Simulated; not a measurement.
**BH4MgN (SMILES [BH2][Mg][NH2]): density, localisation and related maps**

```xyz
7

B    -1.7496    0.2055   -1.1303
Mg    0.1500   -0.0184    0.0974
N     1.7337   -0.2038    1.1196
H    -2.3103   -0.7169   -1.6609
H    -2.2983    1.2597   -1.3160
H     2.2434   -1.0586    1.2910
H     2.2312    0.5325    1.5993
```

Geometry: PBE0-D4/def2-TZVP.

Theory: RKS PBE0-D4/def2-TZVPP.

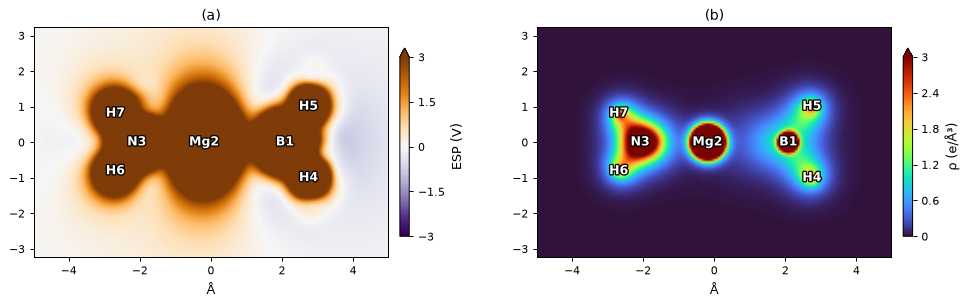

Figure 1. (a) electrostatic potential; (b) electron density on the molecular plane.

Question: Read the bonding off the picture.

Answer: Atoms in the plane: B, Mg, N and H. Mg–N (1.89 Å): the density is about 0.58 e/Å³ at the midpoint. Mg–B (2.27 Å): ρ is about 0.4 e/Å³ halfway. N–H (1.01 Å): ρ at the midpoint is about 2.8 e/Å³. B–H (1.20 Å): ρ is about 1.2 e/Å³ halfway. In this plane, outside the dense part of the molecule, the potential is most negative (−0.8 V) near H4 and H5.

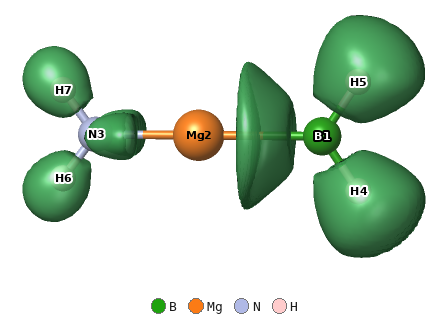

Figure 2. Isosurface of the electron localisation function at 0.85 (green), seen across its widest extent. Core shells and regions of very low density are left out.

Question: What do the ELF domains correspond to?

Answer: The ELF exceeds this value in four regions around hydrogen nuclei, one lobe of the valence shell of B pointing towards Mg (polar bonds) and one lobe of the valence shell of N pointing towards Mg. Profiles from the grid: Mg–N (1.89 Å): the ELF peaks at about 0.90 in the valence shell of N, 0.7 Å from its nucleus, and is about 0.40 at the midpoint: a closed-shell, largely ionic contact. Mg–B (2.27 Å): the ELF peaks at about 1 in the valence shell of B, 0.9 Å from its nucleus, and is about 0.95 at the midpoint.

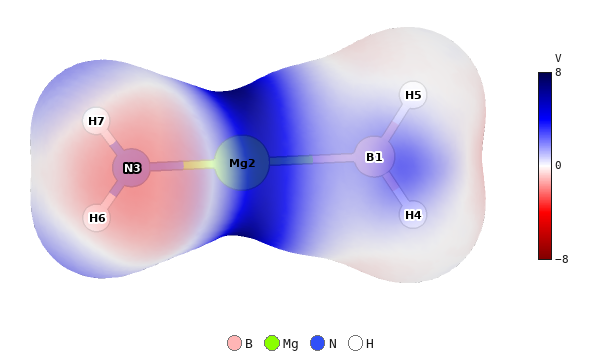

Figure 3. The molecular electrostatic potential painted on the density surface at 0.004 e/bohr³, seen at a tilt; red is negative and blue positive.

Question: Describe the electrostatic potential map.

Answer: The most negative region (about −1.8 V) lies over N3, the most positive (about +7.0 V) over Mg2. N3 is a likely acceptor of a hydrogen bond.

Timing: the PBE0-D4/def2-TZVPP run behind this (7 atoms in its input) took 1.1 s on 2 threads of Intel Xeon Platinum 8488C. Command: `dft run in.yaml --threads 2 --pin off --events-out ev --progress --plain --max-ram 4352MiB`. The host was shared with other jobs. The program was a development build.
